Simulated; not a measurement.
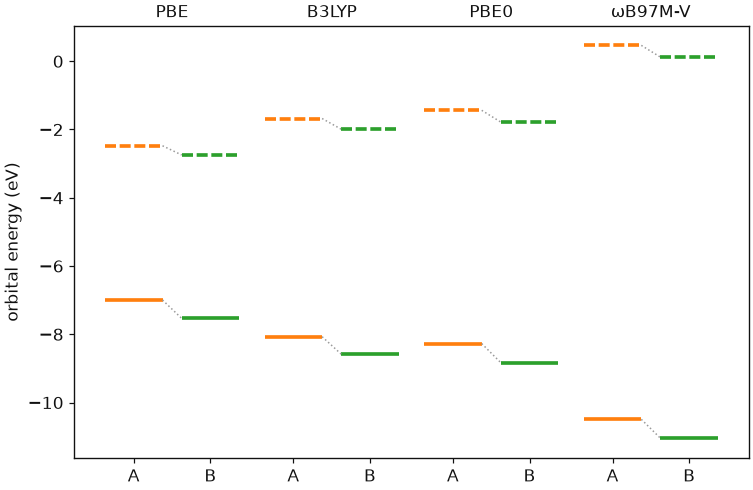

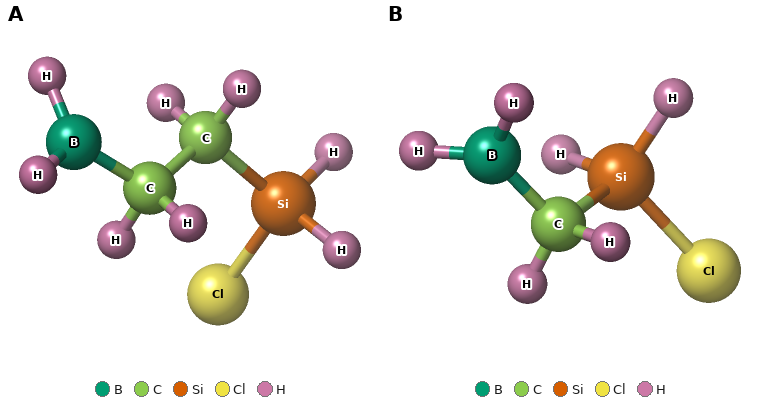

One change: A, C₂H₈BClSi (SMILES BCC[SiH2]Cl), becomes B, CH₆BClSi (SMILES BC[SiH2]Cl). CH₄B (bound through C) on C is replaced by BH₂. HOMO (solid) and LUMO (dashed) computed in def2-TZVPP at PBE0-D4/def2-TZVP geometries, both minima by their frequencies, gas phase. Empty levels above zero depend strongly on the basis.

> What does the change do to HOMO and LUMO?

PBE: the HOMO falls by 0.54 eV, the LUMO falls by 0.27 eV, and the separation goes from 4.52 to 4.79 eV. B3LYP: the HOMO falls by 0.51 eV, the LUMO falls by 0.31 eV, and the separation goes from 6.39 to 6.59 eV. PBE0: the HOMO falls by 0.56 eV, the LUMO falls by 0.35 eV, and the separation goes from 6.83 to 7.05 eV. ωB97M-V: the HOMO falls by 0.55 eV, the LUMO falls by 0.34 eV, and the separation goes from 10.96 to 11.17 eV.

> Do the functionals agree on the effect?

They agree on the direction for both levels; the HOMO shift lies between −0.56 and −0.51 eV and the LUMO shift between −0.35 and −0.27 eV, while the separations themselves differ by up to 6.4 eV between functionals.

Caveats: one conformer of each flexible molecule.
